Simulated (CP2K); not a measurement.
# Beta-propiolactone: bond lengths and angles

Beta-propiolactone (C₃H₄O₂), its geometry optimised with PBE in CP2K. Hydrogen atoms carry no label.

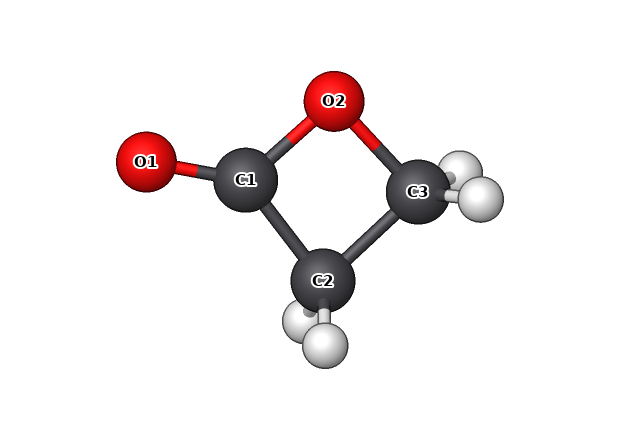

All atoms other than hydrogen lie in one plane, to within 0.01 Å. Among the bonds without hydrogen the shortest is an O–C bond with 1.202 Å, the longest a C–C bond with 1.534 Å.

| bond | length (Å) |
| --- | --- |
| O1–C1 | 1.202 |
| C1–C2 | 1.528 |
| C1–O2 | 1.394 |
| C2–C3 | 1.534 |
| C3–O2 | 1.491 |

| angle | degrees |
| --- | --- |
| O1–C1–C2 | 138.5 |
| O1–C1–O2 | 127.2 |
| C2–C1–O2 | 94.3 |
| C1–C2–C3 | 84.4 |
| C2–C3–O2 | 90.3 |
| C1–O2–C3 | 90.9 |

Cost of the run (CP2K, relaxation, PBE, C3H4O2, 9 atoms, basis TZV2P-MOLOPT): 76 s of wall time on 4 threads of Arm Neoverse V1, shared host.
